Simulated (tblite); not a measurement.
## Geometry relaxation, with input and output: C$_{2}$H$_{8}$N$_{2}$SSi$_{3}$ (part 1 of 4)

C$_{2}$H$_{8}$N$_{2}$SSi$_{3}$, computed with GFN2-xTB geometry optimisation, gas phase (tblite 0.8.0).

It belongs to a series of runs on one base structure; here: ring closed by a new Si-C bond.

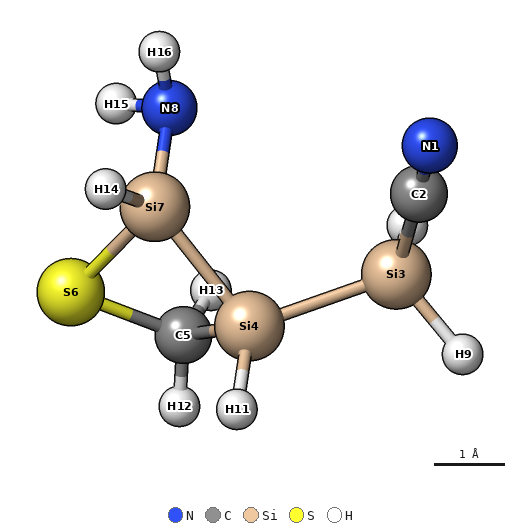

Fig. 1: The structure as given in the input (ball-and-stick view, seen at a tilt; atoms are numbered from 1 in the order of the input).

Key numbers:

- outcome: converged
- total energy: −614.5877 eV
- hardware: 1 CPU thread, shared host
- wall time: 4.1 s
- peak memory: 0.18 GiB

Input file:
```
{"job": {"kind": "relax", "xc": "GFN2-xTB", "basis": "xTB"}, "charge": 0, "multiplicity": 1}
N      3.360100     1.830400    -0.225800
C      2.710400     0.985500    -0.700200
Si     1.661100    -0.405100    -1.358600
Si     0.364500    -1.097500     0.336900
C     -1.405800    -1.517200    -0.181000
S     -2.215900    -0.796500     1.320200
Si    -0.615700     0.641200     1.278700
N     -1.229200     1.876400     0.314500
H      2.485000    -1.534900    -1.870600
H      0.811200     0.051100    -2.503400
H      0.983000    -2.111000     1.264200
H     -1.587100    -2.593100    -0.295400
H     -1.730200    -1.028300    -1.107400
H     -0.312000     1.116500     2.643100
H     -2.257200     1.814300     0.328800
H     -1.029800     2.777200     0.744500
```

The first line tells a small driver script what to run in tblite; the rest is the geometry in Å.

Launch command:
```bash
OMP_NUM_THREADS=1 python <driver script> task.json out
```

The program's output:
```
step      E/eV     max force
  0    -613.64645    2.680
  1    -613.71655    7.298
  2    -613.89158    1.804
  3    -613.97994    1.083
  4    -614.05119    0.726
  5    -614.15845    1.162
  6    -614.21331    0.778
  7    -614.26672    0.452
  8    -614.30316    0.385
  9    -614.33037    0.411
 10    -614.34836    0.328
 11    -614.36655    0.303
 12    -614.38493    0.358
 13    -614.39925    0.271
 14    -614.40920    0.251
 15    -614.41714    0.215
 16    -614.42510    0.274
 17    -614.43292    0.285
 18    -614.43995    0.232
 19    -614.44545    0.163
 20    -614.45000    0.150
 21    -614.45370    0.166
 22    -614.45781    0.167
 23    -614.46275    0.183
 24    -614.46929    0.207
 25    -614.47617    0.204
 26    -614.48180    0.153
 27    -614.48619    0.144
 28    -614.49086    0.186
 29    -614.49658    0.220
 30    -614.50154    0.186
 31    -614.50470    0.133
 32    -614.50723    0.128
 33    -614.51003    0.192
 34    -614.51474    0.262
 35    -614.51961    0.239
 36    -614.52324    0.142
 37    -614.52527    0.120
 38    -614.52670    0.137
 39    -614.52892    0.150
 40    -614.53175    0.221
 41    -614.53480    0.189
 42    -614.53756    0.159
 43    -614.54012    0.109
 44    -614.54162    0.116
 45    -614.54415    0.149
 46    -614.54647    0.135
 47    -614.54914    0.162
 48    -614.55115    0.118
 49    -614.55303    0.118
 50    -614.55463    0.112
 51    -614.55733    0.168
 52    -614.56025    0.179
 53    -614.56313    0.129
 54    -614.56534    0.125
 55    -614.56712    0.098
 56    -614.56866    0.127
 57    -614.56987    0.097
 58    -614.57056    0.078
 59    -614.57121    0.087
 60    -614.57180    0.068
 61    -614.57286    0.077
 62    -614.57329    0.062
 63    -614.57402    0.056
 64    -614.57466    0.083
 65    -614.57543    0.080
 66    -614.57598    0.061
 67    -614.57632    0.044
 68    -614.57660    0.039
 69    -614.57693    0.054
 70    -614.57731    0.062
 71    -614.57773    0.058
 72    -614.57809    0.045
 73    -614.57838    0.048
 74    -614.57867    0.052
 75    -614.57901    0.051
 76    -614.57937    0.063
 77    -614.57982    0.066
 78    -614.58043    0.091
 79    -614.58117    0.108
 80    -614.58185    0.056
 81    -614.58227    0.042
 82    -614.58251    0.040
 83    -614.58286    0.060
 84    -614.58339    0.066
 85    -614.58400    0.057
 86    -614.58451    0.043
 87    -614.58480    0.063
 88    -614.58501    0.041
 89    -614.58526    0.043
 90    -614.58564    0.036
 91    -614.58593    0.033
 92    -614.58609    0.031
 93    -614.58618    0.026
 94    -614.58626    0.022
 95    -614.58635    0.024
 96    -614.58647    0.031
 97    -614.58658    0.030
 98    -614.58673    0.034
 99    -614.58686    0.022
100    -614.58696    0.025
101    -614.58703    0.022
102    -614.58710    0.019
103    -614.58720    0.023
104    -614.58729    0.028
105    -614.58734    0.044
106    -614.58736    0.064
107    -614.58741    0.011
108    -614.58744    0.021
109    -614.58747    0.023
110    -614.58749    0.014
111    -614.58754    0.016
112    -614.58759    0.025
113    -614.58765    0.027
114    -614.58769    0.015
115    -614.58772    0.009
```

Trajectory as extended XYZ (Å, eV, eV/Å), 50 of the 116 frames kept, from step=0 to step=115:
```
16
Properties=species:S:1:pos:R:3:forces:R:3 step=0 energy=-613.64645
N     3.3601    1.8304   -0.2258   -1.3470  -1.7020  -0.9400
C     2.7104    0.9855   -0.7002    1.3500   1.5920   0.7200
Si    1.6611   -0.4051   -1.3586    0.2860  -0.4550  -1.4080
Si    0.3645   -1.0975    0.3369    1.5180  -1.3140  -0.0690
C    -1.4058   -1.5172   -0.1810    0.0040  -0.7640  -0.0790
S    -2.2159   -0.7965    1.3202   -0.8680  -0.5710  -0.2990
Si   -0.6157    0.6412    1.2787    0.3090   0.2690   2.6480
N    -1.2292    1.8764    0.3145   -1.3070   1.6420  -0.1600
H     2.4850   -1.5349   -1.8706    0.0410   0.5370   0.0920
H     0.8112    0.0511   -2.5034    0.4930   0.0980   0.3280
H     0.9830   -2.1110    1.2642   -0.4360   0.3120  -0.3190
H    -1.5871   -2.5931   -0.2954   -0.3420   0.3080   0.2480
H    -1.7302   -1.0283   -1.1074   -0.1110   0.0130   0.3890
H    -0.3120    1.1165    2.6431   -0.1480  -0.1910  -0.1200
H    -2.2572    1.8143    0.3288    0.4380   0.1580  -0.4410
H    -1.0298    2.7772    0.7445    0.1190   0.0670  -0.5890
16
Properties=species:S:1:pos:R:3:forces:R:3 step=2 energy=-613.89158
N     3.3546    1.8250   -0.2283   -1.0270  -1.3000  -0.7130
C     2.7133    0.9834   -0.7068    0.9050   1.0000   0.4020
Si    1.6721   -0.4155   -1.4000    0.1400   0.0220  -0.3160
Si    0.4083   -1.1340    0.3341   -0.1040   0.4210  -0.2330
C    -1.4034   -1.5381   -0.1819    0.4750   0.2740   0.2850
S    -2.2424   -0.8141    1.3100   -0.2320  -0.2300  -0.3300
Si   -0.6094    0.6495    1.3514   -0.5780  -0.1440  -0.9100
N    -1.2617    1.9169    0.3132    1.0160  -1.1630   0.6410
H     2.4879   -1.5188   -1.8687    0.4350   0.0390  -0.2020
H     0.8266    0.0549   -2.4941    0.1880   0.2290  -0.1050
H     0.9699   -2.1030    1.2554   -0.0230  -0.3180   0.1860
H    -1.5989   -2.5861   -0.2876   -0.4300  -0.4460   0.1320
H    -1.7335   -1.0280   -1.0946   -0.0090  -0.0370   0.3470
H    -0.3160    1.1122    2.6443    0.0940   0.3430   1.2320
H    -2.2493    1.8198    0.3146   -0.9840   0.1880  -0.3240
H    -1.0256    2.7848    0.7274    0.1370   1.1230  -0.0910
16
Properties=species:S:1:pos:R:3:forces:R:3 step=5 energy=-614.15845
N     3.3291    1.7974   -0.2416    0.5050   0.7150   0.4300
C     2.7216    0.9705   -0.7355   -0.5010  -0.8330  -0.6370
Si    1.6972   -0.4196   -1.4483    0.0130  -0.1410   0.1780
Si    0.4353   -1.1175    0.3170   -0.0610   0.1950   0.1820
C    -1.3704   -1.5540   -0.1610   -0.2530  -0.3620  -0.0420
S    -2.2816   -0.8443    1.2729    0.0640   0.1340   0.0490
Si   -0.6427    0.6324    1.3776   -0.0680  -0.0620   0.7470
N    -1.2534    1.9021    0.3785   -0.6070   0.6000   0.2840
H     2.5392   -1.5053   -1.8917    0.4450  -0.0620  -0.2760
H     0.8538    0.0850   -2.5067    0.0080   0.2690  -0.3720
H     0.9552   -2.1239    1.2614   -0.0710  -0.0100  -0.1080
H    -1.6432   -2.6055   -0.2665    0.0430   0.1010   0.1010
H    -1.7339   -1.0319   -1.0515    0.1370  -0.0800   0.0870
H    -0.3200    1.1269    2.7303   -0.2190  -0.2130  -0.1340
H    -2.2757    1.8467    0.2712    0.6320   0.1670  -0.1090
H    -1.0179    2.8499    0.6825   -0.0660  -0.4190  -0.3780
16
Properties=species:S:1:pos:R:3:forces:R:3 step=7 energy=-614.26672
N     3.3130    1.7839   -0.2462    0.0840   0.1180   0.0420
C     2.7281    0.9511   -0.7721    0.0280  -0.0670  -0.1090
Si    1.7135   -0.4354   -1.4800   -0.1700  -0.2580   0.0560
Si    0.4511   -1.0987    0.3168   -0.3150   0.0890   0.3110
C    -1.3601   -1.5824   -0.1469   -0.2200   0.0220   0.0480
S    -2.3075   -0.8584    1.2510    0.1500   0.2590   0.3040
Si   -0.6742    0.6225    1.4362   -0.1470   0.2400   0.2490
N    -1.2743    1.9177    0.4421   -0.0750   0.0000   0.2230
H     2.6014   -1.4966   -1.9244    0.2450   0.0470  -0.2250
H     0.8768    0.1214   -2.5353    0.1270   0.0930  -0.2030
H     0.9398   -2.1380    1.2579   -0.0230   0.1030  -0.1930
H    -1.6725   -2.6171   -0.2454    0.1940  -0.0860   0.0300
H    -1.7262   -1.0399   -1.0172    0.1370  -0.1040  -0.1970
H    -0.3360    1.1251    2.7876   -0.2560  -0.2630  -0.2140
H    -2.2664    1.8754    0.2333    0.1840   0.0570  -0.0360
H    -1.0141    2.8784    0.6311    0.0580  -0.2490  -0.0850
16
Properties=species:S:1:pos:R:3:forces:R:3 step=9 energy=-614.33037
N     3.3037    1.7766   -0.2508   -0.1690  -0.2780  -0.2510
C     2.7377    0.9390   -0.7992    0.1390   0.1710   0.1700
Si    1.7125   -0.4616   -1.4940   -0.0690  -0.0760  -0.0330
Si    0.4369   -1.0766    0.3366   -0.1640   0.0570   0.0750
C    -1.3676   -1.5962   -0.1332   -0.0620   0.2390   0.1250
S    -2.3136   -0.8493    1.2584   -0.0460   0.0950   0.2570
Si   -0.7048    0.6292    1.4828   -0.0370   0.0230  -0.2160
N    -1.2906    1.9243    0.4995    0.0630  -0.1120   0.0610
H     2.6576   -1.4873   -1.9612   -0.0480   0.2180  -0.1000
H     0.9011    0.1501   -2.5674    0.2720  -0.1220   0.0500
H     0.9293   -2.1412    1.2432    0.0170   0.0890  -0.1320
H    -1.6774   -2.6311   -0.2296    0.1880  -0.0550   0.0620
H    -1.7122   -1.0527   -1.0096    0.0190  -0.1150  -0.2200
H    -0.3637    1.1071    2.8141   -0.1660  -0.1160   0.1620
H    -2.2507    1.8969    0.2057   -0.1890  -0.0770  -0.0830
H    -1.0058    2.8818    0.5932    0.2540   0.0590   0.0730
16
Properties=species:S:1:pos:R:3:forces:R:3 step=12 energy=-614.38493
N     3.2960    1.7628   -0.2720    0.1040   0.1120  -0.0060
C     2.7396    0.9204   -0.8140   -0.2150  -0.2820  -0.0520
Si    1.7036   -0.4888   -1.4967    0.0920   0.1080   0.1180
Si    0.4065   -1.0491    0.3579    0.1760   0.0120  -0.2850
C    -1.3891   -1.5816   -0.1109    0.0250   0.0030  -0.0320
S    -2.3247   -0.8301    1.2977   -0.1670  -0.1570  -0.1450
Si   -0.7272    0.6367    1.5009    0.0670   0.0060   0.0450
N    -1.3100    1.9328    0.5441   -0.1050   0.1830  -0.1550
H     2.6930   -1.4518   -2.0047   -0.1190   0.1130  -0.0260
H     0.9547    0.1545   -2.5899    0.1220  -0.1200   0.0020
H     0.9254   -2.1308    1.2134    0.0580   0.0010   0.0020
H    -1.6493   -2.6382   -0.2058    0.0940   0.2100   0.1770
H    -1.7002   -1.0801   -1.0313   -0.1580  -0.0720   0.1190
H    -0.4116    1.0724    2.8496   -0.1200  -0.0600   0.1840
H    -2.2487    1.9029    0.1771    0.0290  -0.0020   0.0160
H    -0.9657    2.8770    0.5729    0.1170  -0.0550   0.0380
16
Properties=species:S:1:pos:R:3:forces:R:3 step=14 energy=-614.40920
N     3.2919    1.7532   -0.2897    0.1170   0.1280   0.0180
C     2.7337    0.9030   -0.8173   -0.0650  -0.0620   0.0490
Si    1.7054   -0.4958   -1.4950    0.0160   0.0050   0.0640
Si    0.4047   -1.0375    0.3487    0.0410   0.0100  -0.1000
C    -1.3951   -1.5706   -0.1003    0.0840  -0.0280  -0.0470
S    -2.3430   -0.8323    1.3068    0.0490  -0.0270  -0.2300
Si   -0.7351    0.6417    1.5095   -0.0740   0.0620   0.1120
N    -1.3216    1.9449    0.5555    0.0170   0.0060  -0.0180
H     2.7003   -1.4244   -2.0271    0.0010  -0.0660  -0.0440
H     0.9920    0.1468   -2.5983   -0.0360  -0.0270  -0.1230
H     0.9273   -2.1245    1.1981    0.0660   0.0220  -0.0060
H    -1.6297   -2.6298   -0.1813    0.0300   0.0590   0.1580
H    -1.7069   -1.0984   -1.0346   -0.2110   0.0100   0.1360
H    -0.4435    1.0519    2.8832   -0.1390  -0.0810  -0.0200
H    -2.2518    1.9053    0.1633    0.1540   0.1080   0.0700
H    -0.9362    2.8755    0.5672   -0.0500  -0.1180  -0.0190
16
Properties=species:S:1:pos:R:3:forces:R:3 step=16 energy=-614.42510
N     3.2923    1.7495   -0.3041    0.0500   0.0280  -0.0230
C     2.7303    0.8910   -0.8161    0.1000   0.1750   0.1470
Si    1.7091   -0.5023   -1.4955   -0.0190  -0.0310  -0.1560
Si    0.4067   -1.0267    0.3371   -0.0660   0.0310   0.1610
C    -1.3913   -1.5663   -0.0945    0.0410  -0.0010  -0.0380
S    -2.3544   -0.8362    1.2949    0.0990   0.1260  -0.0600
Si   -0.7499    0.6470    1.5263   -0.0910  -0.0460  -0.0240
N    -1.3278    1.9540    0.5689    0.1410  -0.2070   0.1100
H     2.7116   -1.4095   -2.0487    0.0160  -0.1130  -0.0140
H     1.0177    0.1426   -2.6151   -0.0540  -0.0320  -0.0740
H     0.9319   -2.1196    1.1866    0.0500   0.0770  -0.0460
H    -1.6173   -2.6235   -0.1510    0.0270  -0.1300   0.0790
H    -1.7264   -1.1109   -1.0246   -0.1680   0.0320  -0.0040
H    -0.4773    1.0324    2.9121   -0.1360  -0.0610  -0.0570
H    -2.2440    1.9176    0.1550    0.0030   0.0980   0.0150
H    -0.9189    2.8698    0.5574    0.0070   0.0550  -0.0170
16
Properties=species:S:1:pos:R:3:forces:R:3 step=19 energy=-614.44545
N     3.3046    1.7545   -0.3229    0.0210   0.0020   0.0180
C     2.7303    0.8857   -0.8026    0.0280   0.0460  -0.0310
Si    1.7129   -0.5116   -1.5081    0.0630   0.1120  -0.0550
Si    0.4006   -1.0034    0.3394    0.0520   0.0780  -0.0160
C    -1.3890   -1.5619   -0.0925   -0.0850  -0.0550  -0.0020
S    -2.3608   -0.8237    1.2797   -0.1230   0.0320   0.1000
Si   -0.7757    0.6453    1.5470    0.0800  -0.1020  -0.0360
N    -1.3271    1.9573    0.5948    0.0580  -0.0060  -0.0130
H     2.7270   -1.4020   -2.0805   -0.0340  -0.0860   0.0700
H     1.0474    0.1311   -2.6482   -0.0590  -0.0220  -0.0080
H     0.9459   -2.1024    1.1639    0.0430   0.0430   0.0010
H    -1.5910   -2.6271   -0.1007    0.0160  -0.0710  -0.0420
H    -1.7707   -1.1285   -1.0155   -0.0050  -0.0820  -0.0530
H    -0.5439    0.9949    2.9433   -0.0900  -0.0090   0.0310
H    -2.2265    1.9433    0.1478   -0.0760   0.0060   0.0070
H    -0.8915    2.8574    0.5436    0.1130   0.1140   0.0300
16
Properties=species:S:1:pos:R:3:forces:R:3 step=21 energy=-614.45370
N     3.3152    1.7618   -0.3232    0.0250   0.0250   0.0540
C     2.7316    0.8940   -0.7927    0.0100  -0.0170  -0.1390
Si    1.7167   -0.5009   -1.5120    0.0270   0.0610   0.0760
Si    0.4021   -0.9964    0.3386    0.0000  -0.0020  -0.1660
C    -1.3936   -1.5623   -0.0971   -0.0400  -0.0290   0.0770
S    -2.3646   -0.8157    1.2807   -0.0920  -0.0820  -0.0090
Si   -0.7710    0.6369    1.5398    0.0160   0.0690   0.0560
N    -1.3165    1.9535    0.5878    0.0260   0.0650  -0.0680
H     2.7154   -1.4136   -2.0744   -0.0050  -0.0580   0.0720
H     1.0407    0.1196   -2.6529   -0.0590   0.0360  -0.0470
H     0.9569   -2.0917    1.1606    0.0290   0.0320   0.0060
H    -1.5803   -2.6323   -0.0943   -0.0180   0.0090  -0.0510
H    -1.7887   -1.1353   -1.0199    0.0580  -0.1280   0.0120
H    -0.5643    0.9863    2.9402   -0.0630  -0.0130   0.0390
H    -2.2268    1.9477    0.1560    0.0470   0.0290   0.0640
H    -0.8805    2.8574    0.5515    0.0390   0.0030   0.0230
16
Properties=species:S:1:pos:R:3:forces:R:3 step=23 energy=-614.46275
N     3.3269    1.7688   -0.3217   -0.0170  -0.0250   0.0330
C     2.7370    0.9051   -0.7920    0.0880   0.0660  -0.1310
Si    1.7243   -0.4846   -1.5154   -0.0550  -0.0500  -0.0250
Si    0.4045   -0.9885    0.3243   -0.1410  -0.0840  -0.0660
C    -1.4001   -1.5658   -0.0954    0.0230  -0.0130   0.0610
S    -2.3778   -0.8140    1.2785    0.0720  -0.0550  -0.0640
Si   -0.7676    0.6321    1.5377   -0.1220   0.1130   0.0350
N    -1.3006    1.9534    0.5776    0.0390   0.0650  -0.0610
H     2.7036   -1.4307   -2.0627   -0.0070   0.0120   0.0840
H     1.0306    0.1099   -2.6631    0.0060   0.0430   0.0010
H     0.9717   -2.0760    1.1562   -0.0040   0.0760  -0.0410
H    -1.5706   -2.6390   -0.0881   -0.0360   0.0190  -0.0140
H    -1.8065   -1.1546   -1.0215    0.0960  -0.1100   0.0360
H    -0.5956    0.9749    2.9451   -0.0380  -0.0140   0.0370
H    -2.2241    1.9577    0.1688    0.1390   0.0620   0.1010
H    -0.8633    2.8605    0.5604   -0.0430  -0.1040   0.0150
```

Hardware: one thread of Intel Xeon at 2.5 GHz. The machine was shared with other jobs.
